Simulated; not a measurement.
# Molecular dynamics of ZrN₂H₅ClF₂ (part 1 of 3)

ZrN₂H₅ClF₂, computed with RKS B3LYP/def2-SVP.

It belongs to a series of runs on one base structure; here: dynamics from the highest image of the converged band. Figures and captions count atoms from 1; the log counts them from 0 in places.

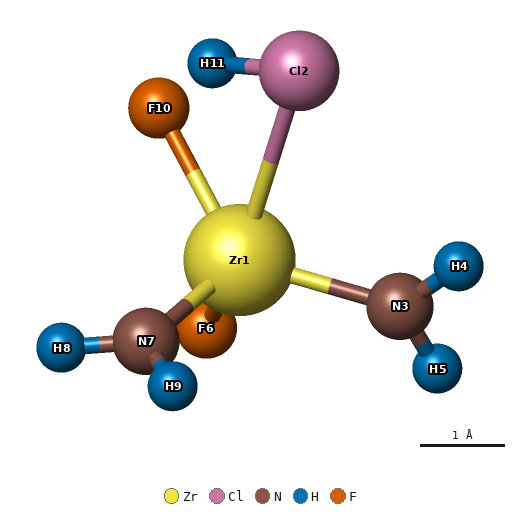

*The input geometry (ball-and-stick view, seen at a tilt; atoms are numbered from 1 in the order of the input). Sticks mark near contacts.*

Bond lengths as drawn: Cl–H 1.50 Å, Cl–Zr 2.79 Å, F–Zr 1.92 to 2.13 Å, H–N 1.02 Å and N–Zr 2.02 to 2.03 Å.

### Input
```yaml
crystal:
  periodic: [false, false, false]
  atoms:
    - { symbol: Zr, position_ang: [-0.356472, -0.005661, -0.154782] }
    - { symbol: Cl, position_ang: [0.251729, -0.842178, 2.431699] }
    - { symbol: "N", position_ang: [1.653502, 0.084748, -0.400219] }
    - { symbol: H, position_ang: [2.368288, -0.204447, 0.266148] }
    - { symbol: H, position_ang: [2.102242, 0.57433, -1.176409] }
    - { symbol: F, position_ang: [-0.951284, 1.385345, -1.33362] }
    - { symbol: "N", position_ang: [-1.001292, -1.737599, -0.976067] }
    - { symbol: H, position_ang: [-1.981381, -1.931813, -1.188289] }
    - { symbol: H, position_ang: [-0.437159, -2.521066, -1.302689] }
    - { symbol: F, position_ang: [-1.703696, 0.571776, 1.397528] }
    - { symbol: H, position_ang: [-0.990776, -0.033436, 2.1761] }
basis:
  gaussian: { orbitals: def2-SVP }
hamiltonian:
  xc: b3lyp
md:
  timestep: 0.5
  n_steps: 200
  ensemble: nve
  temperature: 300.0
  initial_velocities: maxwell_boltzmann
  seed: 7946
```

Run on 4 threads of Arm Neoverse V1, 24 GiB of memory available, shared host.

Launch command:
```bash
dft run input.yaml --threads 4 --pin off --max-ram 5120MiB --backend cpu --events-out ev --progress --plain --runs-dir out
```

### The program's output
```
Engine: dft, aarch64-unknown-linux-gnu
Functional definition: B3LYP
  parameter a0 = 0.2
  parameter ax = 0.72
  parameter ac = 0.81
  exchange = (1 - a0 - ax)*slater_x + ax*b88_x + a0*exact_x
  correlation = (1 - ac)*vwn_rpa_c + ac*lyp_c
1397 factors; integrals over basis functions are off by at most 3.9e-4 eV
mean field evaluation 1: about -22278.2860 eV, gradient 9.5e1 eV
mean field evaluation 2: about -22183.4048 eV, gradient 2.2e2 eV
mean field evaluation 4: about -22295.3845 eV, gradient 1.1e1 eV
mean field evaluation 8: about -22295.7006 eV, gradient 3.6e-1 eV
mean field evaluation 16: about -22295.7009 eV, gradient 7.8e-5 eV
mean field -22295.70088707 eV, -819.3518950309 hartree, gradient 1.3e-5 eV, S^2 0.000000; 0 other end points of the search recorded, 0 dependent functions left out
the calculation of the forces begins
reference -22295.70125091 eV, -819.3519084018 hartree; 33, 33 occupied and 97, 97 virtual orbitals, 1397 factors
md step     0: t =     0.00 fs  T =   300.0 K  F+E_penalty+E_count = -22295.70088707 eV  E_kin = 0.349002 eV  conserved = -22295.35188507 eV  (30 SCF iters)
these checks for a lower state are left out or cut short: starts, cluster_reference, orbital_swaps, neighbouring_geometries, increment
1397 factors; integrals over basis functions are off by at most 4.1e-4 eV
mean field -22295.69589719 eV, -819.3517116564 hartree, gradient 9.5e-6 eV, S^2 0.000000; 0 other end points of the search recorded, 0 dependent functions left out
the calculation of the forces begins
reference -22295.69626095 eV, -819.3517250242 hartree; 33, 33 occupied and 97, 97 virtual orbitals, 1397 factors
md step     1: t =     0.50 fs  T =   295.8 K  F+E_penalty+E_count = -22295.69589719 eV  E_kin = 0.344104 eV  conserved = -22295.35179341 eV  (34 SCF iters)
[... from here on the SCF iterations and repeated set-up lines of each step are left out, up to the last step ...]
md step     2: t =     1.00 fs  T =   284.3 K  F+E_penalty+E_count = -22295.68231004 eV  E_kin = 0.330750 eV  conserved = -22295.35155986 eV  (34 SCF iters)
md step     3: t =     1.50 fs  T =   268.6 K  F+E_penalty+E_count = -22295.66378919 eV  E_kin = 0.312505 eV  conserved = -22295.35128453 eV  (34 SCF iters)
md step     4: t =     2.00 fs  T =   252.4 K  F+E_penalty+E_count = -22295.64469442 eV  E_kin = 0.293634 eV  conserved = -22295.35106036 eV  (34 SCF iters)
md step     5: t =     2.50 fs  T =   238.7 K  F+E_penalty+E_count = -22295.62860226 eV  E_kin = 0.277654 eV  conserved = -22295.35094875 eV  (34 SCF iters)
md step     6: t =     3.00 fs  T =   228.9 K  F+E_penalty+E_count = -22295.61730901 eV  E_kin = 0.266338 eV  conserved = -22295.35097097 eV  (34 SCF iters)
md step     7: t =     3.50 fs  T =   222.9 K  F+E_penalty+E_count = -22295.61047379 eV  E_kin = 0.259364 eV  conserved = -22295.35110999 eV  (34 SCF iters)
md step     8: t =     4.00 fs  T =   218.8 K  F+E_penalty+E_count = -22295.60589678 eV  E_kin = 0.254583 eV  conserved = -22295.35131359 eV  (34 SCF iters)
md step     9: t =     4.50 fs  T =   213.9 K  F+E_penalty+E_count = -22295.60036213 eV  E_kin = 0.248858 eV  conserved = -22295.35150382 eV  (34 SCF iters)
md step    10: t =     5.00 fs  T =   205.7 K  F+E_penalty+E_count = -22295.59089944 eV  E_kin = 0.239308 eV  conserved = -22295.35159099 eV  (34 SCF iters)
md step    11: t =     5.50 fs  T =   193.1 K  F+E_penalty+E_count = -22295.57619065 eV  E_kin = 0.224685 eV  conserved = -22295.35150612 eV  (34 SCF iters)
md step    12: t =     6.00 fs  T =   177.4 K  F+E_penalty+E_count = -22295.55759698 eV  E_kin = 0.206348 eV  conserved = -22295.35124904 eV  (34 SCF iters)
md step    13: t =     6.50 fs  T =   161.8 K  F+E_penalty+E_count = -22295.53909702 eV  E_kin = 0.188178 eV  conserved = -22295.35091950 eV  (34 SCF iters)
md step    14: t =     7.00 fs  T =   150.4 K  F+E_penalty+E_count = -22295.52570931 eV  E_kin = 0.175020 eV  conserved = -22295.35068916 eV  (34 SCF iters)
md step    15: t =     7.50 fs  T =   146.3 K  F+E_penalty+E_count = -22295.52090176 eV  E_kin = 0.170205 eV  conserved = -22295.35069706 eV  (34 SCF iters)
md step    16: t =     8.00 fs  T =   149.2 K  F+E_penalty+E_count = -22295.52453452 eV  E_kin = 0.173590 eV  conserved = -22295.35094489 eV  (34 SCF iters)
md step    17: t =     8.50 fs  T =   156.1 K  F+E_penalty+E_count = -22295.53283879 eV  E_kin = 0.181546 eV  conserved = -22295.35129275 eV  (31 SCF iters)
md step    18: t =     9.00 fs  T =   162.4 K  F+E_penalty+E_count = -22295.54049376 eV  E_kin = 0.188933 eV  conserved = -22295.35156084 eV  (34 SCF iters)
md step    19: t =     9.50 fs  T =   164.8 K  F+E_penalty+E_count = -22295.54333609 eV  E_kin = 0.191695 eV  conserved = -22295.35164116 eV  (34 SCF iters)
md step    20: t =    10.00 fs  T =   162.0 K  F+E_penalty+E_count = -22295.54004860 eV  E_kin = 0.188513 eV  conserved = -22295.35153572 eV  (34 SCF iters)
md step    21: t =    10.50 fs  T =   155.5 K  F+E_penalty+E_count = -22295.53219761 eV  E_kin = 0.180874 eV  conserved = -22295.35132403 eV  (34 SCF iters)
md step    22: t =    11.00 fs  T =   147.8 K  F+E_penalty+E_count = -22295.52305007 eV  E_kin = 0.171942 eV  conserved = -22295.35110790 eV  (34 SCF iters)
md step    23: t =    11.50 fs  T =   141.9 K  F+E_penalty+E_count = -22295.51599431 eV  E_kin = 0.165025 eV  conserved = -22295.35096939 eV  (34 SCF iters)
md step    24: t =    12.00 fs  T =   139.5 K  F+E_penalty+E_count = -22295.51322752 eV  E_kin = 0.162275 eV  conserved = -22295.35095204 eV  (34 SCF iters)
md step    25: t =    12.50 fs  T =   141.0 K  F+E_penalty+E_count = -22295.51503838 eV  E_kin = 0.163980 eV  conserved = -22295.35105869 eV  (34 SCF iters)
md step    26: t =    13.00 fs  T =   144.8 K  F+E_penalty+E_count = -22295.51974921 eV  E_kin = 0.168493 eV  conserved = -22295.35125654 eV  (34 SCF iters)
md step    27: t =    13.50 fs  T =   148.5 K  F+E_penalty+E_count = -22295.52424737 eV  E_kin = 0.172763 eV  conserved = -22295.35148423 eV  (34 SCF iters)
md step    28: t =    14.00 fs  T =   149.0 K  F+E_penalty+E_count = -22295.52498643 eV  E_kin = 0.173326 eV  conserved = -22295.35166057 eV  (34 SCF iters)
md step    29: t =    14.50 fs  T =   144.1 K  F+E_penalty+E_count = -22295.51928895 eV  E_kin = 0.167586 eV  conserved = -22295.35170260 eV  (34 SCF iters)
md step    30: t =    15.00 fs  T =   133.3 K  F+E_penalty+E_count = -22295.50663249 eV  E_kin = 0.155072 eV  conserved = -22295.35156069 eV  (34 SCF iters)
md step    31: t =    15.50 fs  T =   118.7 K  F+E_penalty+E_count = -22295.48936001 eV  E_kin = 0.138097 eV  conserved = -22295.35126314 eV  (34 SCF iters)
md step    32: t =    16.00 fs  T =   104.2 K  F+E_penalty+E_count = -22295.47216194 eV  E_kin = 0.121227 eV  conserved = -22295.35093455 eV  (27 SCF iters)
md step    33: t =    16.50 fs  T =    94.0 K  F+E_penalty+E_count = -22295.46012236 eV  E_kin = 0.109377 eV  conserved = -22295.35074526 eV  (27 SCF iters)
md step    34: t =    17.00 fs  T =    90.6 K  F+E_penalty+E_count = -22295.45614612 eV  E_kin = 0.105346 eV  conserved = -22295.35079976 eV  (27 SCF iters)
md step    35: t =    17.50 fs  T =    93.1 K  F+E_penalty+E_count = -22295.45940474 eV  E_kin = 0.108349 eV  conserved = -22295.35105564 eV  (27 SCF iters)
md step    36: t =    18.00 fs  T =    98.5 K  F+E_penalty+E_count = -22295.46596958 eV  E_kin = 0.114616 eV  conserved = -22295.35135363 eV  (27 SCF iters)
md step    37: t =    18.50 fs  T =   102.9 K  F+E_penalty+E_count = -22295.47119575 eV  E_kin = 0.119664 eV  conserved = -22295.35153193 eV  (31 SCF iters)
md step    38: t =    19.00 fs  T =   103.7 K  F+E_penalty+E_count = -22295.47219334 eV  E_kin = 0.120673 eV  conserved = -22295.35152046 eV  (34 SCF iters)
md step    39: t =    19.50 fs  T =   101.1 K  F+E_penalty+E_count = -22295.46896278 eV  E_kin = 0.117607 eV  conserved = -22295.35135538 eV  (34 SCF iters)
md step    40: t =    20.00 fs  T =    97.0 K  F+E_penalty+E_count = -22295.46392433 eV  E_kin = 0.112794 eV  conserved = -22295.35113067 eV  (26 SCF iters)
md step    41: t =    20.50 fs  T =    94.2 K  F+E_penalty+E_count = -22295.46050037 eV  E_kin = 0.109557 eV  conserved = -22295.35094354 eV  (26 SCF iters)
md step    42: t =    21.00 fs  T =    95.2 K  F+E_penalty+E_count = -22295.46159416 eV  E_kin = 0.110735 eV  conserved = -22295.35085927 eV  (26 SCF iters)
md step    43: t =    21.50 fs  T =   101.1 K  F+E_penalty+E_count = -22295.46853167 eV  E_kin = 0.117630 eV  conserved = -22295.35090136 eV  (26 SCF iters)
md step    44: t =    22.00 fs  T =   111.4 K  F+E_penalty+E_count = -22295.48065899 eV  E_kin = 0.129603 eV  conserved = -22295.35105617 eV  (26 SCF iters)
md step    45: t =    22.50 fs  T =   124.0 K  F+E_penalty+E_count = -22295.49554753 eV  E_kin = 0.144266 eV  conserved = -22295.35128137 eV  (26 SCF iters)
md step    46: t =    23.00 fs  T =   136.0 K  F+E_penalty+E_count = -22295.50968004 eV  E_kin = 0.158167 eV  conserved = -22295.35151283 eV  (34 SCF iters)
md step    47: t =    23.50 fs  T =   144.3 K  F+E_penalty+E_count = -22295.51949423 eV  E_kin = 0.167822 eV  conserved = -22295.35167271 eV  (34 SCF iters)
md step    48: t =    24.00 fs  T =   146.9 K  F+E_penalty+E_count = -22295.52262058 eV  E_kin = 0.170932 eV  conserved = -22295.35168867 eV  (34 SCF iters)
md step    49: t =    24.50 fs  T =   143.9 K  F+E_penalty+E_count = -22295.51897571 eV  E_kin = 0.167443 eV  conserved = -22295.35153223 eV  (34 SCF iters)
md step    50: t =    25.00 fs  T =   137.4 K  F+E_penalty+E_count = -22295.51112825 eV  E_kin = 0.159870 eV  conserved = -22295.35125836 eV  (34 SCF iters)
md step    51: t =    25.50 fs  T =   131.0 K  F+E_penalty+E_count = -22295.50337806 eV  E_kin = 0.152372 eV  conserved = -22295.35100558 eV  (34 SCF iters)
md step    52: t =    26.00 fs  T =   127.8 K  F+E_penalty+E_count = -22295.49961822 eV  E_kin = 0.148695 eV  conserved = -22295.35092364 eV  (26 SCF iters)
md step    53: t =    26.50 fs  T =   129.0 K  F+E_penalty+E_count = -22295.50109470 eV  E_kin = 0.150030 eV  conserved = -22295.35106500 eV  (34 SCF iters)
md step    54: t =    27.00 fs  T =   132.6 K  F+E_penalty+E_count = -22295.50564288 eV  E_kin = 0.154304 eV  conserved = -22295.35133840 eV  (34 SCF iters)
md step    55: t =    27.50 fs  T =   135.4 K  F+E_penalty+E_count = -22295.50905466 eV  E_kin = 0.157479 eV  conserved = -22295.35157607 eV  (34 SCF iters)
md step    56: t =    28.00 fs  T =   134.1 K  F+E_penalty+E_count = -22295.50760300 eV  E_kin = 0.155953 eV  conserved = -22295.35165049 eV  (34 SCF iters)
md step    57: t =    28.50 fs  T =   127.6 K  F+E_penalty+E_count = -22295.50001348 eV  E_kin = 0.148474 eV  conserved = -22295.35153983 eV  (31 SCF iters)
md step    58: t =    29.00 fs  T =   117.4 K  F+E_penalty+E_count = -22295.48786948 eV  E_kin = 0.136557 eV  conserved = -22295.35131238 eV  (34 SCF iters)
md step    59: t =    29.50 fs  T =   106.2 K  F+E_penalty+E_count = -22295.47462499 eV  E_kin = 0.123556 eV  conserved = -22295.35106877 eV  (34 SCF iters)
md step    60: t =    30.00 fs  T =    97.3 K  F+E_penalty+E_count = -22295.46405951 eV  E_kin = 0.113167 eV  conserved = -22295.35089280 eV  (26 SCF iters)
md step    61: t =    30.50 fs  T =    92.9 K  F+E_penalty+E_count = -22295.45894655 eV  E_kin = 0.108118 eV  conserved = -22295.35082888 eV  (26 SCF iters)
md step    62: t =    31.00 fs  T =    94.1 K  F+E_penalty+E_count = -22295.46031600 eV  E_kin = 0.109435 eV  conserved = -22295.35088143 eV  (26 SCF iters)
md step    63: t =    31.50 fs  T =   100.0 K  F+E_penalty+E_count = -22295.46734471 eV  E_kin = 0.116317 eV  conserved = -22295.35102746 eV  (26 SCF iters)
md step    64: t =    32.00 fs  T =   108.7 K  F+E_penalty+E_count = -22295.47773277 eV  E_kin = 0.126511 eV  conserved = -22295.35122129 eV  (26 SCF iters)
md step    65: t =    32.50 fs  T =   117.8 K  F+E_penalty+E_count = -22295.48844284 eV  E_kin = 0.137041 eV  conserved = -22295.35140182 eV  (34 SCF iters)
md step    66: t =    33.00 fs  T =   124.8 K  F+E_penalty+E_count = -22295.49668848 eV  E_kin = 0.145187 eV  conserved = -22295.35150110 eV  (34 SCF iters)
md step    67: t =    33.50 fs  T =   128.5 K  F+E_penalty+E_count = -22295.50100017 eV  E_kin = 0.149533 eV  conserved = -22295.35146693 eV  (34 SCF iters)
md step    68: t =    34.00 fs  T =   129.5 K  F+E_penalty+E_count = -22295.50199533 eV  E_kin = 0.150696 eV  conserved = -22295.35129934 eV  (34 SCF iters)
md step    69: t =    34.50 fs  T =   130.0 K  F+E_penalty+E_count = -22295.50230887 eV  E_kin = 0.151231 eV  conserved = -22295.35107760 eV  (34 SCF iters)
md step    70: t =    35.00 fs  T =   132.7 K  F+E_penalty+E_count = -22295.50533787 eV  E_kin = 0.154402 eV  conserved = -22295.35093612 eV  (34 SCF iters)
md step    71: t =    35.50 fs  T =   139.4 K  F+E_penalty+E_count = -22295.51320850 eV  E_kin = 0.162227 eV  conserved = -22295.35098124 eV  (34 SCF iters)
md step    72: t =    36.00 fs  T =   149.6 K  F+E_penalty+E_count = -22295.52520685 eV  E_kin = 0.174000 eV  conserved = -22295.35120706 eV  (34 SCF iters)
md step    73: t =    36.50 fs  T =   160.2 K  F+E_penalty+E_count = -22295.53788390 eV  E_kin = 0.186391 eV  conserved = -22295.35149305 eV  (34 SCF iters)
md step    74: t =    37.00 fs  T =   167.8 K  F+E_penalty+E_count = -22295.54685835 eV  E_kin = 0.195168 eV  conserved = -22295.35169006 eV  (34 SCF iters)
md step    75: t =    37.50 fs  T =   169.6 K  F+E_penalty+E_count = -22295.54906098 eV  E_kin = 0.197344 eV  conserved = -22295.35171739 eV  (34 SCF iters)
md step    76: t =    38.00 fs  T =   165.4 K  F+E_penalty+E_count = -22295.54400180 eV  E_kin = 0.192410 eV  conserved = -22295.35159160 eV  (34 SCF iters)
md step    77: t =    38.50 fs  T =   156.6 K  F+E_penalty+E_count = -22295.53357517 eV  E_kin = 0.182183 eV  conserved = -22295.35139179 eV  (31 SCF iters)
md step    78: t =    39.00 fs  T =   145.9 K  F+E_penalty+E_count = -22295.52088648 eV  E_kin = 0.169684 eV  conserved = -22295.35120222 eV  (34 SCF iters)
md step    79: t =    39.50 fs  T =   135.7 K  F+E_penalty+E_count = -22295.50892908 eV  E_kin = 0.157849 eV  conserved = -22295.35107980 eV  (34 SCF iters)
md step    80: t =    40.00 fs  T =   127.8 K  F+E_penalty+E_count = -22295.49966916 eV  E_kin = 0.148625 eV  conserved = -22295.35104377 eV  (34 SCF iters)
md step    81: t =    40.50 fs  T =   122.6 K  F+E_penalty+E_count = -22295.49370305 eV  E_kin = 0.142617 eV  conserved = -22295.35108597 eV  (34 SCF iters)
md step    82: t =    41.00 fs  T =   119.6 K  F+E_penalty+E_count = -22295.49036672 eV  E_kin = 0.139185 eV  conserved = -22295.35118194 eV  (34 SCF iters)
md step    83: t =    41.50 fs  T =   117.6 K  F+E_penalty+E_count = -22295.48813168 eV  E_kin = 0.136835 eV  conserved = -22295.35129623 eV  (34 SCF iters)
md step    84: t =    42.00 fs  T =   115.0 K  F+E_penalty+E_count = -22295.48519286 eV  E_kin = 0.133809 eV  conserved = -22295.35138364 eV  (34 SCF iters)
md step    85: t =    42.50 fs  T =   110.7 K  F+E_penalty+E_count = -22295.48020391 eV  E_kin = 0.128809 eV  conserved = -22295.35139535 eV  (34 SCF iters)
md step    86: t =    43.00 fs  T =   104.6 K  F+E_penalty+E_count = -22295.47303439 eV  E_kin = 0.121735 eV  conserved = -22295.35129943 eV  (34 SCF iters)
md step    87: t =    43.50 fs  T =    98.1 K  F+E_penalty+E_count = -22295.46522363 eV  E_kin = 0.114112 eV  conserved = -22295.35111168 eV  (34 SCF iters)
md step    88: t =    44.00 fs  T =    93.5 K  F+E_penalty+E_count = -22295.45968491 eV  E_kin = 0.108774 eV  conserved = -22295.35091129 eV  (27 SCF iters)
md step    89: t =    44.50 fs  T =    93.4 K  F+E_penalty+E_count = -22295.45946877 eV  E_kin = 0.108658 eV  conserved = -22295.35081073 eV  (27 SCF iters)
md step    90: t =    45.00 fs  T =    99.0 K  F+E_penalty+E_count = -22295.46607881 eV  E_kin = 0.115198 eV  conserved = -22295.35088084 eV  (26 SCF iters)
md step    91: t =    45.50 fs  T =   109.5 K  F+E_penalty+E_count = -22295.47843669 eV  E_kin = 0.127345 eV  conserved = -22295.35109146 eV  (34 SCF iters)
md step    92: t =    46.00 fs  T =   122.1 K  F+E_penalty+E_count = -22295.49334062 eV  E_kin = 0.142012 eV  conserved = -22295.35132901 eV  (34 SCF iters)
md step    93: t =    46.50 fs  T =   133.8 K  F+E_penalty+E_count = -22295.50715310 eV  E_kin = 0.155674 eV  conserved = -22295.35147891 eV  (33 SCF iters)
md step    94: t =    47.00 fs  T =   142.7 K  F+E_penalty+E_count = -22295.51752563 eV  E_kin = 0.166028 eV  conserved = -22295.35149745 eV  (34 SCF iters)
md step    95: t =    47.50 fs  T =   148.4 K  F+E_penalty+E_count = -22295.52410291 eV  E_kin = 0.172685 eV  conserved = -22295.35141820 eV  (34 SCF iters)
md step    96: t =    48.00 fs  T =   151.9 K  F+E_penalty+E_count = -22295.52806286 eV  E_kin = 0.176753 eV  conserved = -22295.35130948 eV  (31 SCF iters)
md step    97: t =    48.50 fs  T =   154.6 K  F+E_penalty+E_count = -22295.53109230 eV  E_kin = 0.179863 eV  conserved = -22295.35122887 eV  (34 SCF iters)
md step    98: t =    49.00 fs  T =   157.5 K  F+E_penalty+E_count = -22295.53448567 eV  E_kin = 0.183283 eV  conserved = -22295.35120261 eV  (34 SCF iters)
md step    99: t =    49.50 fs  T =   161.1 K  F+E_penalty+E_count = -22295.53870037 eV  E_kin = 0.187470 eV  conserved = -22295.35123072 eV  (34 SCF iters)
md step   100: t =    50.00 fs  T =   165.1 K  F+E_penalty+E_count = -22295.54332700 eV  E_kin = 0.192028 eV  conserved = -22295.35129942 eV  (34 SCF iters)
md step   101: t =    50.50 fs  T =   168.4 K  F+E_penalty+E_count = -22295.54729535 eV  E_kin = 0.195905 eV  conserved = -22295.35138988 eV  (34 SCF iters)
md step   102: t =    51.00 fs  T =   170.0 K  F+E_penalty+E_count = -22295.54919048 eV  E_kin = 0.197714 eV  conserved = -22295.35147675 eV  (34 SCF iters)
md step   103: t =    51.50 fs  T =   168.6 K  F+E_penalty+E_count = -22295.54767442 eV  E_kin = 0.196148 eV  conserved = -22295.35152675 eV  (34 SCF iters)
md step   104: t =    52.00 fs  T =   163.8 K  F+E_penalty+E_count = -22295.54202582 eV  E_kin = 0.190523 eV  conserved = -22295.35150330 eV  (34 SCF iters)
md step   105: t =    52.50 fs  T =   155.9 K  F+E_penalty+E_count = -22295.53269658 eV  E_kin = 0.181311 eV  conserved = -22295.35138583 eV  (34 SCF iters)
```

Time and hardware: the B3LYP/def2-SVP dynamics run behind this (11 atoms in its input) took 9.2 min of wall time on 4 threads of Arm Neoverse V1. The machine was shared, so the time is rough. The program was a development build.
